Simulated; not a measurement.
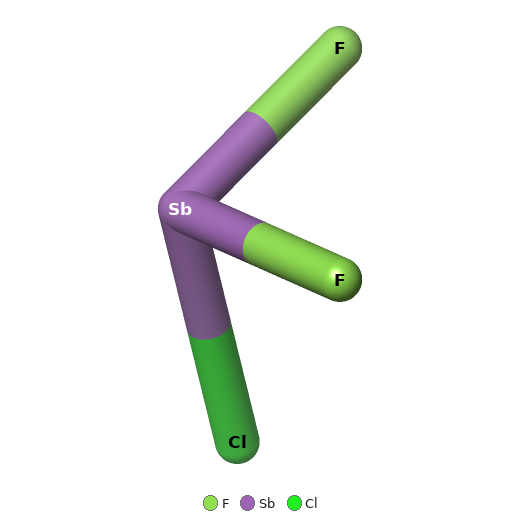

Starting geometry of the run.

The calculation was set up as follows.

```yaml
crystal:
  periodic: [false, false, false]
  atoms:
    - {symbol: F, position_ang: [-0.767414, -0.413508, 1.417327]}
    - {symbol: Sb, position_ang: [0.373402, 0.617613, 0.314889]}
    - {symbol: F, position_ang: [1.445476, -0.856031, -0.194104]}
    - {symbol: Cl, position_ang: [-0.995863, 0.591626, -1.558312]}
basis:
  gaussian: {orbitals: def2-SVP}
hamiltonian: {xc: {name: revPBE}, dispersion: d3bj}
md: {timestep: 0.5 fs, n_steps: 50, ensemble: nvt_nose_hoover, temperature: 300, initial_velocities: maxwell_boltzmann, seed: 899}
```

It was started with:

```sh
dft run in.yaml --threads 2 --pin off --events-out ev --progress --plain --max-ram 32768MiB --backend cpu
```

Output (its end):

```
mean field -24485.10844627 eV, -899.8111387976 hartree, gradient 8.4e-5 eV, S^2 0.000000; 1 other end points of the search recorded, 0 dependent functions left out
the calculation of the forces begins
reference -24485.10847926 eV, -899.8111400101 hartree; 29, 29 occupied and 43, 43 virtual orbitals, 807 factors
md step    50: t =    25.00 fs  T =   263.3 K  F+E_penalty+E_count = -24485.29865337 eV  E_kin = 0.068079 eV  conserved = -24485.22498561 eV  (27 SCF iters)
Total energy: -24485.29868637 eV, -899.8181299924 hartree
Atom 0 at    -0.820584    -0.469184     1.563833 Å, force     0.934721     0.936020    -0.937186 eV/Å
Atom 1 at     0.378638     0.641292     0.335779 Å, force    -0.556572    -2.130335     0.011760 eV/Å
Atom 2 at     1.469848    -0.928843    -0.308272 Å, force    -0.506672     1.019622     0.554960 eV/Å
Atom 3 at    -0.998414     0.579154    -1.647394 Å, force     0.128523     0.174692     0.370467 eV/Å
Dipole moment:     0.295030     0.726932     0.213048 e Å
```

The run converged.

Cost: the calculation behind this (4 atoms in its input) needed 80 s of wall time on 2 threads (processor not recorded). The program was a development build.
